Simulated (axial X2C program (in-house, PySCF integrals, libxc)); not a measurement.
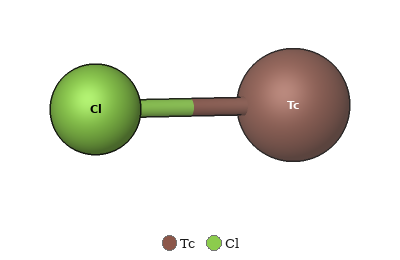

**Figure 1.** The molecule at the reference distance of 2.355 Å.

**TcCl: relativistic diatomic calculation**

- system: TcCl, single determinant with Ω = 3.
- method: PBE0, two-component X2C with atomic mean-field Coulomb and Gaunt terms, Tc dyall-cv3z, Cl dyall-av3z (cores contracted) (axial X2C program (in-house, PySCF integrals, libxc))

## The input
```
{"zs": [43, 17], "q": 0, "bas": ["dyall-cv3z", "dyall-av3z"], "levels": ["PBE0", "HF", "r2SCAN0"], "cc": true, "r0": 2.27, "thr": -2.0, "nmax": 90, "npts": 10, "nst": 2, "ntry": 6}
```

The line is the task of a batch: nuclear charges, charge, bases, the levels to run, a first guess of the distance and further settings. This report covers PBE0 with spin-orbit coupling. The log is that of the reference distance 2.355 Å, started from orbitals converged before.

Hardware: 1 thread of Arm Neoverse V2, 24 GiB of memory available, shared host.

Launched within a batch (the task file carries these settings):
```bash
python <driver script> task.json out
```

## Log
```
two-component X2C + atomic mean field  PBE0
basis functions 212  fitting functions 979  grid points 5080
iter        total energy     max residual
   1      -4744.795788208     6.63e-05
   2      -4744.795788228     6.65e-05
   3      -4744.795788271     9.21e-06
   4      -4744.795788274     6.69e-06
converged
one-electron -6866.85189876  Coulomb 2117.57883453  exact exchange -38.78498004  xc functional -118.85670504  nuclear repulsion 164.25840390  atomic mean-field constant -2.13944287
```

## The points of the curve

| R (Å) | E (hartree) | dipole (D; origin at the first atom, positive when the second is positive) | highest filled (eV) | lowest empty (eV) |
| --- | --- | --- | --- | --- |
| 2.214 | −4744.791089 | −1.30 | −5.15 | −2.87 |
| 2.284 | −4744.794762 | −1.80 | −5.32 | −2.94 |
| 2.355 | −4744.795788 | −2.31 | −5.49 | −3.02 |
| 2.437 | −4744.794487 | −2.90 | −5.67 | −3.13 |
| 2.520 | −4744.791256 | −3.49 | −5.83 | −3.23 |

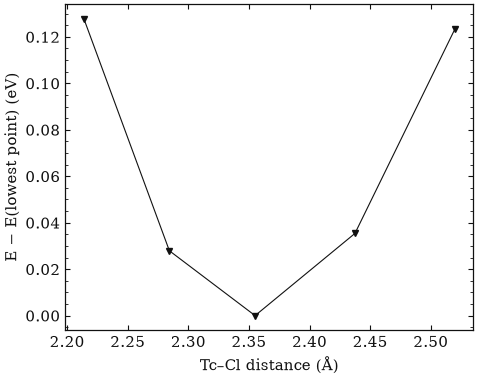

**Figure 2.** Energy at 5 bond lengths, for one set of occupations held fixed; the line joins the points. A polynomial of degree 3 through 5 points gives rₑ = 2.352 Å, ωₑ = 339.7 cm⁻¹ and Bₑ = 0.1179 cm⁻¹. The minimum lies 3.92 eV below Tc + Cl, each computed as one determinant at the same level.

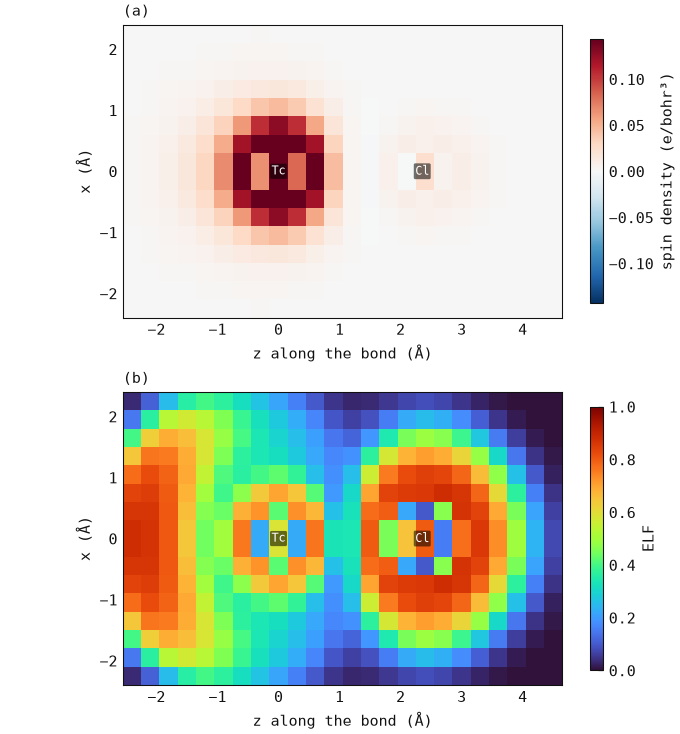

**Figure 3.** (a) spin density; (b) electron localisation function, in a plane that holds the axis, at 2.35 Å, on points 0.3 Å apart (one half computed, the other mirrored); the structure near the nuclei is finer than these points.

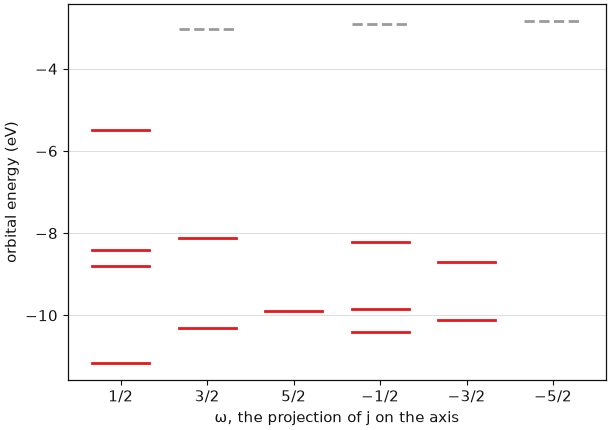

**Figure 4.** Orbital energies near the frontier at 2.35 Å, filled (solid) and empty (dashed). The highest filled spinor (1/2; 47 % Tc s, 28 % Tc p) lies at −5.49 eV, the lowest empty one (3/2; 99 % Tc d) at −3.02 eV.

## Summary

- outcome: converged
- bond length rₑ: 2.352 Å
- ωₑ: 339.7 cm⁻¹
- energy at the minimum: −4744.79579 hartree
- depth below the fragments: 3.92 eV
- wall time: 10 s
- peak memory: 0.91 GiB

## Notes

Limits: 5 of the 10 points asked for were kept.
